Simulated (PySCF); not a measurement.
Geometry relaxation, with input and output: HBr

The run: geometry relaxation of HBr. Method and program: RKS PBE0-D4/def2-TZVP, density fitting (PySCF 2.14.0).

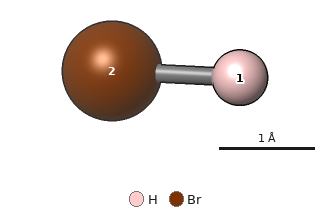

**Figure 1.** The structure as given in the input (ball-and-stick view, seen at a tilt; atoms are numbered from 1 in the order of the input). Bond lengths as drawn: Br–H 1.43 Å.

The input
```python
import json, numpy as np
from pyscf import gto, scf, dft, mp, cc
EV, BOHR = 27.211386245988, 0.529177210903
mol = gto.M(atom="""
H 0.385745 0.513756 1.628559
Br 0.516085 0.671498 3.048786
""", basis="def2-tzvp", charge=0, spin=0, max_memory=7225, verbose=0)
def mean_field(mol, dm=None):
    mf = dft.RKS(mol, xc="pbe0").density_fit()
    mf.conv_tol = 1e-9; mf.grids.level = 4
    mf.kernel(dm0=dm)
    if not mf.converged: mf = mf.newton().run(mf.mo_coeff, mf.mo_occ)
    assert mf.converged
    return mf
def d4(mol):
    from pyscf.dispersion.dftd4 import DFTD4Dispersion
    real = gto.M(atom=[(mol.atom_pure_symbol(i), mol.atom_coord(i)) for i in range(2)], unit='B', charge=mol.charge, spin=None, basis='def2-svp', verbose=0)
    r = DFTD4Dispersion(real, xc="pbe0", atm=True).get_dispersion(grad=True); return r["energy"], r["gradient"]
def energy_and_gradient(mol, dm=None):
    mf = mean_field(mol, dm); e, g = d4(mol)
    return mf, (mf.e_tot + e) * EV, (mf.nuc_grad_method().kernel()[:2] + g) * EV / BOHR
out = {}
# rational-function steps on a BFGS-updated Hessian; the first Hessian (eV/A^2) comes from GFN2-xTB
H = np.load("h0.npy"); x = mol.atom_coords(unit="A").ravel(); dm = old = None; trust = 0.2; steps = []
for it in range(90):
    mol.set_geom_(x.reshape(-1, 3), unit="A"); mf, e, g = energy_and_gradient(mol, dm); g = g.ravel(); dm = mf.make_rdm1()
    print(f"relax step {it + 1}: E = {e:.6f} eV, largest force component {abs(g).max():.4f} eV/A", flush=True); steps.append([e, x.reshape(-1, 3).tolist(), (-g).reshape(-1, 3).tolist()])
    if abs(g).max() < 0.008: out['converged'] = True; break
    if old is not None:
        s, z = x - old[0], g - old[1]
        if s @ z > 1e-8: H = H + np.outer(z, z) / (s @ z) - np.outer(H @ s, H @ s) / (s @ H @ s)
        trust = max(0.03, trust / 2) if e > old[2] + 1e-4 else min(0.35, trust * 1.3)
    w, V = np.linalg.eigh(H); w = np.maximum(abs(w), 0.08); f = V.T @ g; M = np.diag(np.append(w, 0.0)); M[-1, :-1] = M[:-1, -1] = f
    dx = V @ (-f / (w - np.linalg.eigvalsh(M)[0])); big = np.linalg.norm(dx.reshape(-1, 3), axis=1).max(); dx *= min(1, trust / big)
    old = (x, g, e); x = x + dx
out.update(energy=e, forces=steps[-1][2], positions=steps[-1][1], steps=steps)
out['s2'] = mf.spin_square()[0]; out['nelec'] = mol.nelec
print(f"Total energy {out['energy']:.6f} eV, <S^2> {out['s2']:.4f}")
json.dump(out, open("out.json", "w"), default=float)
```

Hardware: 4 threads of Oxide Virtual Turin-like, 27 GiB of memory available, shared host.

Command:
```bash
OMP_NUM_THREADS=4 python run.py
```

The program's output
```
relax step 1: E = -70054.576943 eV, largest force component 0.3564 eV/A
relax step 2: E = -70054.578640 eV, largest force component 0.2191 eV/A
relax step 3: E = -70054.579554 eV, largest force component 0.0078 eV/A
```

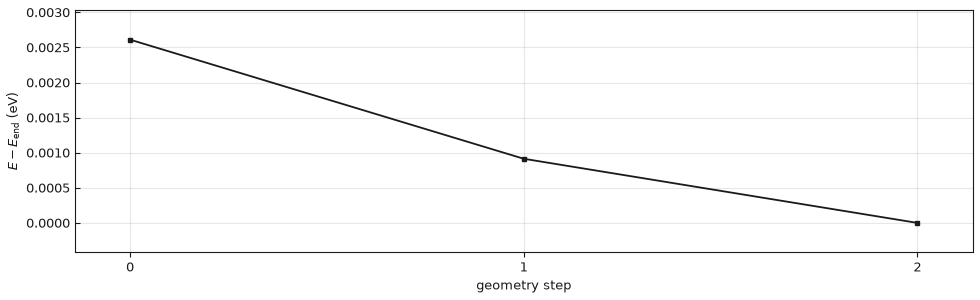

**Figure 2.** Progress of the relaxation, step by step (the first geometry is step 0 here and step 1 in the log). The largest moves after the best rigid fit, 0.007 Å, are those of H1 and Br2. Largest moves by element: H 0.007 Å, Br 0.007 Å. Among the contacts that change: H1–Br2 1.435 → 1.421 Å. After 2 geometry steps the energy has fallen by 0.003 eV. The largest force component goes from 0.36 to 0.0078 eV/Å. (Atoms are counted from 1 in the order of the input.)

```
Total energy -70054.579554 eV, <S^2> 0.0000
```

Trajectory as extended XYZ (Å, eV, eV/Å), 3 frames, from step=1 to step=3
```
2
Properties=species:S:1:pos:R:3:forces:R:3 step=1 energy=-70054.57694
H     0.3857    0.5138    1.6286    0.0327   0.0396   0.3564
Br    0.5161    0.6715    3.0488   -0.0327  -0.0396  -0.3564
2
Properties=species:S:1:pos:R:3:forces:R:3 step=2 energy=-70054.57864
H     0.3868    0.5150    1.6398   -0.0201  -0.0243  -0.2191
Br    0.5151    0.6703    3.0376    0.0201   0.0244   0.2191
2
Properties=species:S:1:pos:R:3:forces:R:3 step=3 energy=-70054.57955
H     0.3864    0.5146    1.6355    0.0007   0.0009   0.0078
Br    0.5155    0.6708    3.0418   -0.0007  -0.0009  -0.0078
```

Summary

```csv
quantity,value
outcome,converged
total energy,−70054.5796 eV
largest force (length of the vector) at the end,0.008 eV/Å
wall time,5.5 s (CPU time 17 s)
peak memory,0.42 GiB
```
